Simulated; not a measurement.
# BNH₃ClO: molecular dynamics (part 1 of 3)

System: BNH₃ClO.
Method: RKS r2SCAN-D4/def2-SVPD.

It belongs to a series of runs on one base structure; here: dynamics from the start. Figures and captions count atoms from 1; the log counts them from 0 in places.

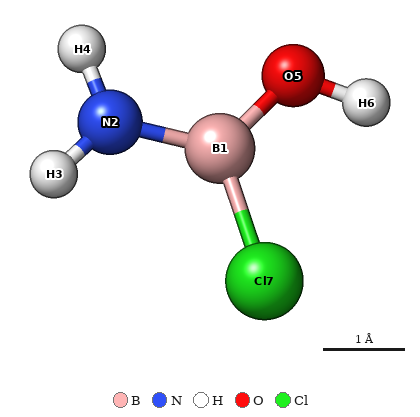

Figure 1. The starting structure (ball-and-stick view, seen at a tilt; atoms are numbered from 1 in the order of the input).

Input:
```yaml
crystal:
  periodic: [false, false, false]
  atoms:
    - { symbol: B, position_ang: [0.096582, -0.179286, 0.164201] }
    - { symbol: "N", position_ang: [-0.034665, 0.041587, 1.537798] }
    - { symbol: H, position_ang: [-0.925712, 0.153233, 1.995448] }
    - { symbol: H, position_ang: [0.771268, 0.100404, 2.144555] }
    - { symbol: O, position_ang: [1.322658, -0.324244, -0.410845] }
    - { symbol: H, position_ang: [1.289972, -0.471454, -1.361159] }
    - { symbol: Cl, position_ang: [-1.388904, -0.27214, -0.854898] }
basis:
  gaussian: { orbitals: def2-SVPD }
hamiltonian:
  xc: r2scan
  dispersion: d4
md:
  timestep: 0.5
  n_steps: 150
  ensemble: nvt_langevin
  temperature: 500.0
  initial_velocities: maxwell_boltzmann
  seed: 446196
  friction: 0.005
```

Run on 4 threads of Arm Neoverse V1, 24 GiB of memory available, shared host.

Launch command:
```bash
dft run input.yaml --threads 4 --pin off --max-ram 5120MiB --backend cpu --events-out ev --progress --plain --runs-dir out
```

The program's output:
```
Engine: dft, aarch64-unknown-linux-gnu
Functional definition: r2SCAN
  parameter k0 = 0.174
  parameter k1 = 0.065
  parameter a1 = 4.9479
  exchange = r2scan_x(k0 = k0, k1 = k1, a1 = a1)
  correlation = r2scan_c
987 factors; their error is unknown
mean field evaluation 1: about -16770.1974 eV, gradient 7.0e1 eV
mean field evaluation 2: about -16750.9336 eV, gradient 1.2e2 eV
mean field evaluation 4: about -16779.2596 eV, gradient 7.1e0 eV
mean field evaluation 8: about -16779.3652 eV, gradient 2.5e-1 eV
mean field evaluation 16: about -16779.3271 eV, gradient 2.0e-4 eV
mean field -16779.32711250 eV, -616.6288979481 hartree, gradient 4.8e-5 eV, S^2 0.000000; 0 other end points of the search recorded, 0 dependent functions left out
the calculation of the forces begins
reference -16779.32712747 eV, -616.6288984981 hartree; 20, 20 occupied and 94, 94 virtual orbitals, 987 factors
md step     0: t =     0.00 fs  T =   428.6 K  F+E_penalty+E_count = -16779.35478449 eV  E_kin = 0.387780 eV  (28 SCF iters)
these checks for a lower state are left out or cut short: starts, cluster_reference, orbital_swaps, neighbouring_geometries, increment
987 factors; their error is unknown
mean field -16779.32020566 eV, -616.6286441261 hartree, gradient 8.9e-6 eV, S^2 0.000000; 0 other end points of the search recorded, 0 dependent functions left out
the calculation of the forces begins
reference -16779.32022063 eV, -616.6286446765 hartree; 20, 20 occupied and 94, 94 virtual orbitals, 987 factors
md step     1: t =     0.50 fs  T =   460.7 K  F+E_penalty+E_count = -16779.34786569 eV  E_kin = 0.416857 eV  (31 SCF iters)
[... from here on the SCF iterations and repeated set-up lines of each step are left out, up to the last step ...]
md step     2: t =     1.00 fs  T =   447.8 K  F+E_penalty+E_count = -16779.32953932 eV  E_kin = 0.405198 eV  (32 SCF iters)
md step     3: t =     1.50 fs  T =   434.6 K  F+E_penalty+E_count = -16779.30655548 eV  E_kin = 0.393249 eV  (31 SCF iters)
md step     4: t =     2.00 fs  T =   433.3 K  F+E_penalty+E_count = -16779.28557953 eV  E_kin = 0.392020 eV  (32 SCF iters)
md step     5: t =     2.50 fs  T =   407.4 K  F+E_penalty+E_count = -16779.26764343 eV  E_kin = 0.368623 eV  (31 SCF iters)
md step     6: t =     3.00 fs  T =   400.0 K  F+E_penalty+E_count = -16779.24951897 eV  E_kin = 0.361917 eV  (32 SCF iters)
md step     7: t =     3.50 fs  T =   365.8 K  F+E_penalty+E_count = -16779.22717830 eV  E_kin = 0.331015 eV  (32 SCF iters)
md step     8: t =     4.00 fs  T =   331.4 K  F+E_penalty+E_count = -16779.19806632 eV  E_kin = 0.299900 eV  (32 SCF iters)
md step     9: t =     4.50 fs  T =   298.0 K  F+E_penalty+E_count = -16779.16312082 eV  E_kin = 0.269596 eV  (32 SCF iters)
md step    10: t =     5.00 fs  T =   265.2 K  F+E_penalty+E_count = -16779.12644010 eV  E_kin = 0.239929 eV  (31 SCF iters)
md step    11: t =     5.50 fs  T =   233.2 K  F+E_penalty+E_count = -16779.09196372 eV  E_kin = 0.210968 eV  (32 SCF iters)
md step    12: t =     6.00 fs  T =   210.1 K  F+E_penalty+E_count = -16779.06372214 eV  E_kin = 0.190118 eV  (31 SCF iters)
md step    13: t =     6.50 fs  T =   191.5 K  F+E_penalty+E_count = -16779.04465706 eV  E_kin = 0.173273 eV  (31 SCF iters)
md step    14: t =     7.00 fs  T =   179.7 K  F+E_penalty+E_count = -16779.03266473 eV  E_kin = 0.162610 eV  (32 SCF iters)
md step    15: t =     7.50 fs  T =   171.2 K  F+E_penalty+E_count = -16779.02545860 eV  E_kin = 0.154949 eV  (32 SCF iters)
md step    16: t =     8.00 fs  T =   173.0 K  F+E_penalty+E_count = -16779.02158882 eV  E_kin = 0.156510 eV  (32 SCF iters)
md step    17: t =     8.50 fs  T =   178.8 K  F+E_penalty+E_count = -16779.01778038 eV  E_kin = 0.161761 eV  (30 SCF iters)
md step    18: t =     9.00 fs  T =   163.1 K  F+E_penalty+E_count = -16779.01049853 eV  E_kin = 0.147584 eV  (33 SCF iters)
md step    19: t =     9.50 fs  T =   149.4 K  F+E_penalty+E_count = -16779.00020488 eV  E_kin = 0.135216 eV  (32 SCF iters)
md step    20: t =    10.00 fs  T =   126.0 K  F+E_penalty+E_count = -16778.99284516 eV  E_kin = 0.113967 eV  (32 SCF iters)
md step    21: t =    10.50 fs  T =   141.1 K  F+E_penalty+E_count = -16778.99358245 eV  E_kin = 0.127651 eV  (32 SCF iters)
md step    22: t =    11.00 fs  T =   159.2 K  F+E_penalty+E_count = -16779.00518096 eV  E_kin = 0.144083 eV  (32 SCF iters)
md step    23: t =    11.50 fs  T =   184.8 K  F+E_penalty+E_count = -16779.02575430 eV  E_kin = 0.167199 eV  (31 SCF iters)
md step    24: t =    12.00 fs  T =   216.7 K  F+E_penalty+E_count = -16779.04786073 eV  E_kin = 0.196039 eV  (32 SCF iters)
md step    25: t =    12.50 fs  T =   228.5 K  F+E_penalty+E_count = -16779.06292403 eV  E_kin = 0.206722 eV  (32 SCF iters)
md step    26: t =    13.00 fs  T =   240.7 K  F+E_penalty+E_count = -16779.06623491 eV  E_kin = 0.217757 eV  (31 SCF iters)
md step    27: t =    13.50 fs  T =   227.3 K  F+E_penalty+E_count = -16779.06112488 eV  E_kin = 0.205679 eV  (32 SCF iters)
md step    28: t =    14.00 fs  T =   237.7 K  F+E_penalty+E_count = -16779.05651645 eV  E_kin = 0.215063 eV  (31 SCF iters)
md step    29: t =    14.50 fs  T =   241.3 K  F+E_penalty+E_count = -16779.05882444 eV  E_kin = 0.218345 eV  (32 SCF iters)
md step    30: t =    15.00 fs  T =   250.3 K  F+E_penalty+E_count = -16779.07174982 eV  E_kin = 0.226456 eV  (32 SCF iters)
md step    31: t =    15.50 fs  T =   286.4 K  F+E_penalty+E_count = -16779.09159057 eV  E_kin = 0.259120 eV  (32 SCF iters)
md step    32: t =    16.00 fs  T =   302.9 K  F+E_penalty+E_count = -16779.11321228 eV  E_kin = 0.274077 eV  (32 SCF iters)
md step    33: t =    16.50 fs  T =   297.3 K  F+E_penalty+E_count = -16779.13209351 eV  E_kin = 0.268993 eV  (31 SCF iters)
md step    34: t =    17.00 fs  T =   330.9 K  F+E_penalty+E_count = -16779.14542145 eV  E_kin = 0.299438 eV  (31 SCF iters)
md step    35: t =    17.50 fs  T =   362.4 K  F+E_penalty+E_count = -16779.15077835 eV  E_kin = 0.327921 eV  (31 SCF iters)
md step    36: t =    18.00 fs  T =   343.4 K  F+E_penalty+E_count = -16779.14824993 eV  E_kin = 0.310723 eV  (29 SCF iters)
md step    37: t =    18.50 fs  T =   351.1 K  F+E_penalty+E_count = -16779.14328823 eV  E_kin = 0.317682 eV  (32 SCF iters)
md step    38: t =    19.00 fs  T =   354.9 K  F+E_penalty+E_count = -16779.14276809 eV  E_kin = 0.321095 eV  (30 SCF iters)
md step    39: t =    19.50 fs  T =   362.1 K  F+E_penalty+E_count = -16779.15060686 eV  E_kin = 0.327630 eV  (31 SCF iters)
md step    40: t =    20.00 fs  T =   385.6 K  F+E_penalty+E_count = -16779.16313968 eV  E_kin = 0.348876 eV  (32 SCF iters)
md step    41: t =    20.50 fs  T =   382.2 K  F+E_penalty+E_count = -16779.17450120 eV  E_kin = 0.345802 eV  (31 SCF iters)
md step    42: t =    21.00 fs  T =   418.3 K  F+E_penalty+E_count = -16779.17998699 eV  E_kin = 0.378471 eV  (32 SCF iters)
md step    43: t =    21.50 fs  T =   426.9 K  F+E_penalty+E_count = -16779.17386057 eV  E_kin = 0.386282 eV  (32 SCF iters)
md step    44: t =    22.00 fs  T =   406.1 K  F+E_penalty+E_count = -16779.15599957 eV  E_kin = 0.367412 eV  (31 SCF iters)
md step    45: t =    22.50 fs  T =   390.7 K  F+E_penalty+E_count = -16779.13077913 eV  E_kin = 0.353482 eV  (32 SCF iters)
md step    46: t =    23.00 fs  T =   382.7 K  F+E_penalty+E_count = -16779.10348267 eV  E_kin = 0.346240 eV  (31 SCF iters)
md step    47: t =    23.50 fs  T =   352.3 K  F+E_penalty+E_count = -16779.07878408 eV  E_kin = 0.318799 eV  (31 SCF iters)
md step    48: t =    24.00 fs  T =   328.3 K  F+E_penalty+E_count = -16779.05998197 eV  E_kin = 0.297074 eV  (31 SCF iters)
md step    49: t =    24.50 fs  T =   319.5 K  F+E_penalty+E_count = -16779.04877569 eV  E_kin = 0.289116 eV  (31 SCF iters)
md step    50: t =    25.00 fs  T =   293.7 K  F+E_penalty+E_count = -16779.03988715 eV  E_kin = 0.265704 eV  (31 SCF iters)
md step    51: t =    25.50 fs  T =   279.3 K  F+E_penalty+E_count = -16779.02708947 eV  E_kin = 0.252746 eV  (32 SCF iters)
md step    52: t =    26.00 fs  T =   254.5 K  F+E_penalty+E_count = -16779.00632629 eV  E_kin = 0.230287 eV  (32 SCF iters)
md step    53: t =    26.50 fs  T =   204.2 K  F+E_penalty+E_count = -16778.97816733 eV  E_kin = 0.184747 eV  (32 SCF iters)
md step    54: t =    27.00 fs  T =   157.6 K  F+E_penalty+E_count = -16778.94607696 eV  E_kin = 0.142558 eV  (32 SCF iters)
md step    55: t =    27.50 fs  T =   138.6 K  F+E_penalty+E_count = -16778.91676595 eV  E_kin = 0.125450 eV  (29 SCF iters)
md step    56: t =    28.00 fs  T =   123.0 K  F+E_penalty+E_count = -16778.89898388 eV  E_kin = 0.111298 eV  (32 SCF iters)
md step    57: t =    28.50 fs  T =   135.2 K  F+E_penalty+E_count = -16778.90253300 eV  E_kin = 0.122331 eV  (32 SCF iters)
md step    58: t =    29.00 fs  T =   158.2 K  F+E_penalty+E_count = -16778.92756944 eV  E_kin = 0.143113 eV  (32 SCF iters)
md step    59: t =    29.50 fs  T =   204.0 K  F+E_penalty+E_count = -16778.96506874 eV  E_kin = 0.184615 eV  (32 SCF iters)
md step    60: t =    30.00 fs  T =   273.0 K  F+E_penalty+E_count = -16779.00809698 eV  E_kin = 0.246990 eV  (32 SCF iters)
md step    61: t =    30.50 fs  T =   341.8 K  F+E_penalty+E_count = -16779.04845947 eV  E_kin = 0.309304 eV  (31 SCF iters)
md step    62: t =    31.00 fs  T =   404.9 K  F+E_penalty+E_count = -16779.08022968 eV  E_kin = 0.366359 eV  (31 SCF iters)
md step    63: t =    31.50 fs  T =   413.1 K  F+E_penalty+E_count = -16779.10085784 eV  E_kin = 0.373765 eV  (32 SCF iters)
md step    64: t =    32.00 fs  T =   429.9 K  F+E_penalty+E_count = -16779.11369331 eV  E_kin = 0.389021 eV  (31 SCF iters)
md step    65: t =    32.50 fs  T =   454.3 K  F+E_penalty+E_count = -16779.12594113 eV  E_kin = 0.411079 eV  (31 SCF iters)
md step    66: t =    33.00 fs  T =   469.8 K  F+E_penalty+E_count = -16779.14351195 eV  E_kin = 0.425052 eV  (32 SCF iters)
md step    67: t =    33.50 fs  T =   497.3 K  F+E_penalty+E_count = -16779.17079221 eV  E_kin = 0.449981 eV  (32 SCF iters)
md step    68: t =    34.00 fs  T =   549.9 K  F+E_penalty+E_count = -16779.20923756 eV  E_kin = 0.497585 eV  (31 SCF iters)
md step    69: t =    34.50 fs  T =   606.1 K  F+E_penalty+E_count = -16779.25017704 eV  E_kin = 0.548410 eV  (32 SCF iters)
md step    70: t =    35.00 fs  T =   648.0 K  F+E_penalty+E_count = -16779.28210041 eV  E_kin = 0.586330 eV  (31 SCF iters)
md step    71: t =    35.50 fs  T =   648.9 K  F+E_penalty+E_count = -16779.29639290 eV  E_kin = 0.587100 eV  (32 SCF iters)
md step    72: t =    36.00 fs  T =   661.6 K  F+E_penalty+E_count = -16779.28870621 eV  E_kin = 0.598586 eV  (31 SCF iters)
md step    73: t =    36.50 fs  T =   668.3 K  F+E_penalty+E_count = -16779.26169204 eV  E_kin = 0.604735 eV  (32 SCF iters)
md step    74: t =    37.00 fs  T =   612.8 K  F+E_penalty+E_count = -16779.22483289 eV  E_kin = 0.554483 eV  (29 SCF iters)
md step    75: t =    37.50 fs  T =   587.1 K  F+E_penalty+E_count = -16779.18971258 eV  E_kin = 0.531212 eV  (31 SCF iters)
md step    76: t =    38.00 fs  T =   572.7 K  F+E_penalty+E_count = -16779.16241105 eV  E_kin = 0.518184 eV  (31 SCF iters)
md step    77: t =    38.50 fs  T =   556.5 K  F+E_penalty+E_count = -16779.14279070 eV  E_kin = 0.503495 eV  (31 SCF iters)
md step    78: t =    39.00 fs  T =   559.6 K  F+E_penalty+E_count = -16779.12369266 eV  E_kin = 0.506329 eV  (31 SCF iters)
md step    79: t =    39.50 fs  T =   547.8 K  F+E_penalty+E_count = -16779.09648373 eV  E_kin = 0.495655 eV  (31 SCF iters)
md step    80: t =    40.00 fs  T =   473.8 K  F+E_penalty+E_count = -16779.05885630 eV  E_kin = 0.428716 eV  (31 SCF iters)
md step    81: t =    40.50 fs  T =   403.6 K  F+E_penalty+E_count = -16779.01354003 eV  E_kin = 0.365173 eV  (31 SCF iters)
md step    82: t =    41.00 fs  T =   341.4 K  F+E_penalty+E_count = -16778.96943578 eV  E_kin = 0.308948 eV  (31 SCF iters)
md step    83: t =    41.50 fs  T =   320.0 K  F+E_penalty+E_count = -16778.93453680 eV  E_kin = 0.289564 eV  (31 SCF iters)
md step    84: t =    42.00 fs  T =   275.9 K  F+E_penalty+E_count = -16778.91063339 eV  E_kin = 0.249659 eV  (32 SCF iters)
md step    85: t =    42.50 fs  T =   254.8 K  F+E_penalty+E_count = -16778.90016316 eV  E_kin = 0.230562 eV  (31 SCF iters)
md step    86: t =    43.00 fs  T =   262.8 K  F+E_penalty+E_count = -16778.90202666 eV  E_kin = 0.237779 eV  (31 SCF iters)
md step    87: t =    43.50 fs  T =   274.7 K  F+E_penalty+E_count = -16778.90841499 eV  E_kin = 0.248573 eV  (31 SCF iters)
md step    88: t =    44.00 fs  T =   278.6 K  F+E_penalty+E_count = -16778.90832183 eV  E_kin = 0.252072 eV  (31 SCF iters)
md step    89: t =    44.50 fs  T =   278.7 K  F+E_penalty+E_count = -16778.89435975 eV  E_kin = 0.252144 eV  (32 SCF iters)
md step    90: t =    45.00 fs  T =   262.5 K  F+E_penalty+E_count = -16778.86979620 eV  E_kin = 0.237525 eV  (30 SCF iters)
md step    91: t =    45.50 fs  T =   238.1 K  F+E_penalty+E_count = -16778.84477598 eV  E_kin = 0.215481 eV  (31 SCF iters)
md step    92: t =    46.00 fs  T =   205.5 K  F+E_penalty+E_count = -16778.83105379 eV  E_kin = 0.185939 eV  (31 SCF iters)
md step    93: t =    46.50 fs  T =   216.3 K  F+E_penalty+E_count = -16778.83720683 eV  E_kin = 0.195708 eV  (29 SCF iters)
md step    94: t =    47.00 fs  T =   235.9 K  F+E_penalty+E_count = -16778.85750747 eV  E_kin = 0.213435 eV  (32 SCF iters)
md step    95: t =    47.50 fs  T =   263.8 K  F+E_penalty+E_count = -16778.87752169 eV  E_kin = 0.238704 eV  (32 SCF iters)
md step    96: t =    48.00 fs  T =   293.7 K  F+E_penalty+E_count = -16778.88969055 eV  E_kin = 0.265769 eV  (31 SCF iters)
md step    97: t =    48.50 fs  T =   289.1 K  F+E_penalty+E_count = -16778.89396955 eV  E_kin = 0.261600 eV  (32 SCF iters)
md step    98: t =    49.00 fs  T =   298.6 K  F+E_penalty+E_count = -16778.89422042 eV  E_kin = 0.270219 eV  (32 SCF iters)
md step    99: t =    49.50 fs  T =   285.2 K  F+E_penalty+E_count = -16778.89501343 eV  E_kin = 0.258038 eV  (32 SCF iters)
md step   100: t =    50.00 fs  T =   295.0 K  F+E_penalty+E_count = -16778.90298148 eV  E_kin = 0.266924 eV  (31 SCF iters)
md step   101: t =    50.50 fs  T =   307.0 K  F+E_penalty+E_count = -16778.91984068 eV  E_kin = 0.277783 eV  (31 SCF iters)
md step   102: t =    51.00 fs  T =   363.4 K  F+E_penalty+E_count = -16778.94424930 eV  E_kin = 0.328821 eV  (31 SCF iters)
md step   103: t =    51.50 fs  T =   404.3 K  F+E_penalty+E_count = -16778.97466170 eV  E_kin = 0.365790 eV  (31 SCF iters)
md step   104: t =    52.00 fs  T =   451.0 K  F+E_penalty+E_count = -16779.00681033 eV  E_kin = 0.408056 eV  (32 SCF iters)
md step   105: t =    52.50 fs  T =   472.1 K  F+E_penalty+E_count = -16779.03286415 eV  E_kin = 0.427128 eV  (32 SCF iters)
md step   106: t =    53.00 fs  T =   493.9 K  F+E_penalty+E_count = -16779.04693187 eV  E_kin = 0.446857 eV  (32 SCF iters)
md step   107: t =    53.50 fs  T =   488.2 K  F+E_penalty+E_count = -16779.05140363 eV  E_kin = 0.441761 eV  (31 SCF iters)
md step   108: t =    54.00 fs  T =   475.5 K  F+E_penalty+E_count = -16779.05591909 eV  E_kin = 0.430239 eV  (31 SCF iters)
md step   109: t =    54.50 fs  T =   475.6 K  F+E_penalty+E_count = -16779.06688419 eV  E_kin = 0.430340 eV  (31 SCF iters)
md step   110: t =    55.00 fs  T =   504.1 K  F+E_penalty+E_count = -16779.08387367 eV  E_kin = 0.456151 eV  (31 SCF iters)
md step   111: t =    55.50 fs  T =   517.0 K  F+E_penalty+E_count = -16779.09614182 eV  E_kin = 0.467822 eV  (31 SCF iters)
md step   112: t =    56.00 fs  T =   494.2 K  F+E_penalty+E_count = -16779.09453295 eV  E_kin = 0.447144 eV  (29 SCF iters)
md step   113: t =    56.50 fs  T =   490.6 K  F+E_penalty+E_count = -16779.07870660 eV  E_kin = 0.443944 eV  (31 SCF iters)
md step   114: t =    57.00 fs  T =   463.6 K  F+E_penalty+E_count = -16779.05338103 eV  E_kin = 0.419496 eV  (32 SCF iters)
md step   115: t =    57.50 fs  T =   416.3 K  F+E_penalty+E_count = -16779.02613587 eV  E_kin = 0.376674 eV  (31 SCF iters)
md step   116: t =    58.00 fs  T =   416.3 K  F+E_penalty+E_count = -16779.00337188 eV  E_kin = 0.376670 eV  (31 SCF iters)
md step   117: t =    58.50 fs  T =   392.8 K  F+E_penalty+E_count = -16778.98678289 eV  E_kin = 0.355371 eV  (31 SCF iters)
md step   118: t =    59.00 fs  T =   360.8 K  F+E_penalty+E_count = -16778.97618221 eV  E_kin = 0.326501 eV  (31 SCF iters)
md step   119: t =    59.50 fs  T =   341.4 K  F+E_penalty+E_count = -16778.97005217 eV  E_kin = 0.308882 eV  (31 SCF iters)
md step   120: t =    60.00 fs  T =   331.6 K  F+E_penalty+E_count = -16778.96798501 eV  E_kin = 0.300059 eV  (32 SCF iters)
md step   121: t =    60.50 fs  T =   324.1 K  F+E_penalty+E_count = -16778.96802207 eV  E_kin = 0.293292 eV  (32 SCF iters)
md step   122: t =    61.00 fs  T =   318.9 K  F+E_penalty+E_count = -16778.96430958 eV  E_kin = 0.288544 eV  (31 SCF iters)
md step   123: t =    61.50 fs  T =   313.4 K  F+E_penalty+E_count = -16778.95157372 eV  E_kin = 0.283529 eV  (31 SCF iters)
md step   124: t =    62.00 fs  T =   286.4 K  F+E_penalty+E_count = -16778.92897364 eV  E_kin = 0.259139 eV  (31 SCF iters)
md step   125: t =    62.50 fs  T =   249.7 K  F+E_penalty+E_count = -16778.90335922 eV  E_kin = 0.225963 eV  (31 SCF iters)
md step   126: t =    63.00 fs  T =   218.7 K  F+E_penalty+E_count = -16778.88541338 eV  E_kin = 0.197882 eV  (32 SCF iters)
md step   127: t =    63.50 fs  T =   234.1 K  F+E_penalty+E_count = -16778.88628839 eV  E_kin = 0.211851 eV  (33 SCF iters)
md step   128: t =    64.00 fs  T =   239.1 K  F+E_penalty+E_count = -16778.90476863 eV  E_kin = 0.216385 eV  (31 SCF iters)
md step   129: t =    64.50 fs  T =   260.4 K  F+E_penalty+E_count = -16778.93271428 eV  E_kin = 0.235655 eV  (31 SCF iters)
md step   130: t =    65.00 fs  T =   291.4 K  F+E_penalty+E_count = -16778.96140211 eV  E_kin = 0.263698 eV  (31 SCF iters)
md step   131: t =    65.50 fs  T =   305.4 K  F+E_penalty+E_count = -16778.98547446 eV  E_kin = 0.276367 eV  (29 SCF iters)
md step   132: t =    66.00 fs  T =   321.0 K  F+E_penalty+E_count = -16779.00477260 eV  E_kin = 0.290408 eV  (30 SCF iters)
md step   133: t =    66.50 fs  T =   359.4 K  F+E_penalty+E_count = -16779.02193855 eV  E_kin = 0.325204 eV  (31 SCF iters)
md step   134: t =    67.00 fs  T =   403.1 K  F+E_penalty+E_count = -16779.03962925 eV  E_kin = 0.364714 eV  (31 SCF iters)
md step   135: t =    67.50 fs  T =   419.7 K  F+E_penalty+E_count = -16779.06143385 eV  E_kin = 0.379782 eV  (31 SCF iters)
md step   136: t =    68.00 fs  T =   437.3 K  F+E_penalty+E_count = -16779.09031673 eV  E_kin = 0.395693 eV  (32 SCF iters)
md step   137: t =    68.50 fs  T =   483.7 K  F+E_penalty+E_count = -16779.12571301 eV  E_kin = 0.437666 eV  (31 SCF iters)
md step   138: t =    69.00 fs  T =   554.4 K  F+E_penalty+E_count = -16779.16413761 eV  E_kin = 0.501635 eV  (31 SCF iters)
md step   139: t =    69.50 fs  T =   599.2 K  F+E_penalty+E_count = -16779.20176997 eV  E_kin = 0.542140 eV  (31 SCF iters)
md step   140: t =    70.00 fs  T =   602.6 K  F+E_penalty+E_count = -16779.23468894 eV  E_kin = 0.545206 eV  (31 SCF iters)
md step   141: t =    70.50 fs  T =   655.8 K  F+E_penalty+E_count = -16779.26025744 eV  E_kin = 0.593417 eV  (32 SCF iters)
md step   142: t =    71.00 fs  T =   679.6 K  F+E_penalty+E_count = -16779.27692324 eV  E_kin = 0.614875 eV  (32 SCF iters)
md step   143: t =    71.50 fs  T =   680.8 K  F+E_penalty+E_count = -16779.28414415 eV  E_kin = 0.615990 eV  (32 SCF iters)
md step   144: t =    72.00 fs  T =   670.4 K  F+E_penalty+E_count = -16779.28293813 eV  E_kin = 0.606587 eV  (32 SCF iters)
md step   145: t =    72.50 fs  T =   666.2 K  F+E_penalty+E_count = -16779.27637901 eV  E_kin = 0.602766 eV  (30 SCF iters)
md step   146: t =    73.00 fs  T =   672.8 K  F+E_penalty+E_count = -16779.26617669 eV  E_kin = 0.608723 eV  (31 SCF iters)
md step   147: t =    73.50 fs  T =   663.6 K  F+E_penalty+E_count = -16779.25245536 eV  E_kin = 0.600433 eV  (32 SCF iters)
md step   148: t =    74.00 fs  T =   622.8 K  F+E_penalty+E_count = -16779.23357853 eV  E_kin = 0.563506 eV  (31 SCF iters)
```

Run time: the r2SCAN-D4/def2-SVPD dynamics run behind this (7 atoms in its input) took 3.8 min of wall time on 4 threads of Arm Neoverse V1. The machine was shared, so the time is rough. The program was a development build.
